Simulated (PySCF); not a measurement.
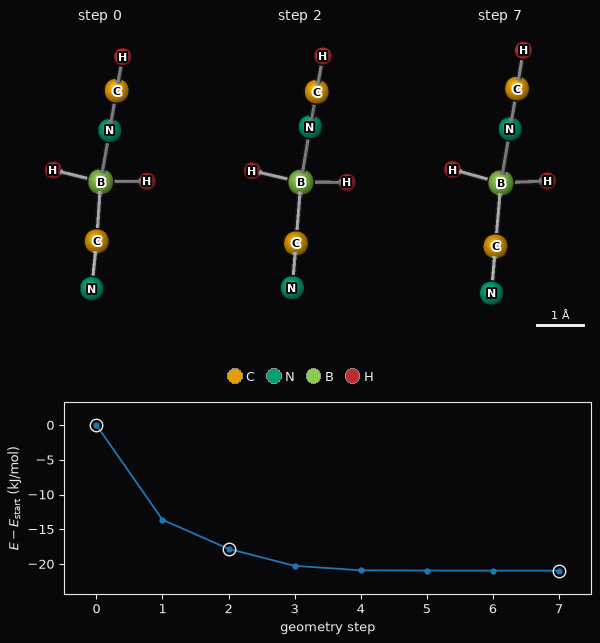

Frames of a relaxation of C2H3BN2, marked on the history of the run. A ball-and-stick model, seen from a free direction.

The start comes from GFN2-xTB. Its atoms were then displaced at random by about 0.01 Å.

Theory: PBE0-D3(BJ)/def2-SVP geometry optimisation, gas phase in PySCF. 

### What happens along the run?

The largest move after the best rigid fit is that of an H atom, 0.14 Å. By element the largest moves are H 0.14 Å, C 0.12 Å, N 0.10 Å, B 0.03 Å. Among the contacts that change: B–N 1.465 → 1.544 Å, B–H 1.173 → 1.219 Å, B–C 1.532 → 1.573 Å, C–H 1.040 → 1.081 Å. Bond angles that change, for instance: B–C–N 175.3° → 180.0°, N–B–C 103.9° → 107.2°, N–C–H 176.9° → 180.0°. Over 7 geometry steps the energy falls by 21.0 kJ/mol. From step 0 to 2: N and H atoms move most (0.09 Å), energy −17.8 kJ/mol. From step 2 to 7: an N atom moves most (0.16 Å), energy −3.14 kJ/mol.

| step | E − E(0), kJ/mol |
| --- | --- |
| 0 | 0.00 |
| 1 | -13.64 |
| 2 | -17.82 |
| 3 | -20.27 |
| 4 | -20.91 |
| 5 | -20.95 |
| 6 | -20.96 |
| 7 | -20.96 |

Timing: the PBE0-D3(BJ)/def2-SVP geometry optimisation behind this (8 atoms in its input) took 17 s (wall time) on one thread of Arm Neoverse V1, with a peak memory of 0.36 GiB. The host was shared, so the time is rough.
